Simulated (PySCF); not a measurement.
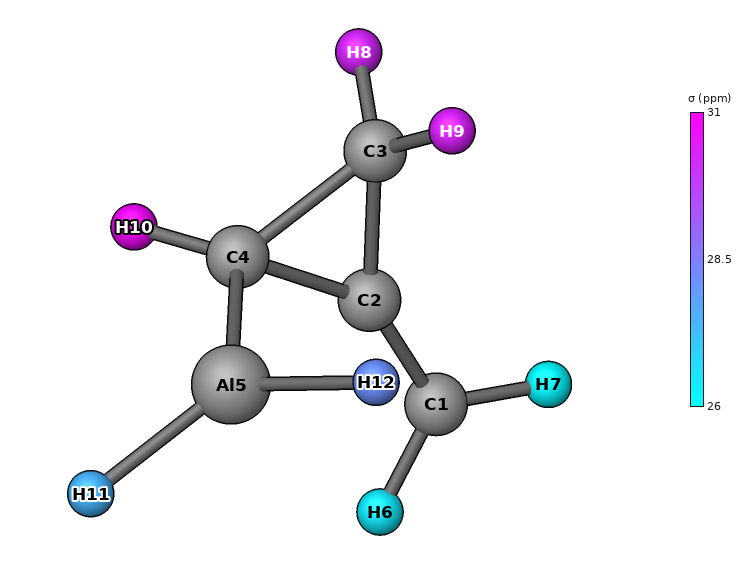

Atoms are coloured by their isotropic NMR shieldings (H only, the others grey). The geometry was computed by an optimisation with PBE0-D3(BJ)/def2-SVP. No frequency run is at hand to confirm it as a minimum. Method: GIAO WP04/pcSseg-2 NMR shielding, non-relativistic, gas phase (PySCF 2.14.0).

Give the isotropic NMR shieldings of the H atoms atom by atom.

```csv
atom,σ (ppm)
H6,26.39
H7,26.15
H8,30.22
H9,30.32
H10,30.82
H11,27.44
H12,28.13
```

Cost: the WP04/pcSseg-2 NMR shielding run behind this (12 atoms in its input) took 47 s of wall time on one thread of Intel Xeon Platinum 8259CL, with a peak memory of 1.1 GiB. The host was shared, so the time is rough.
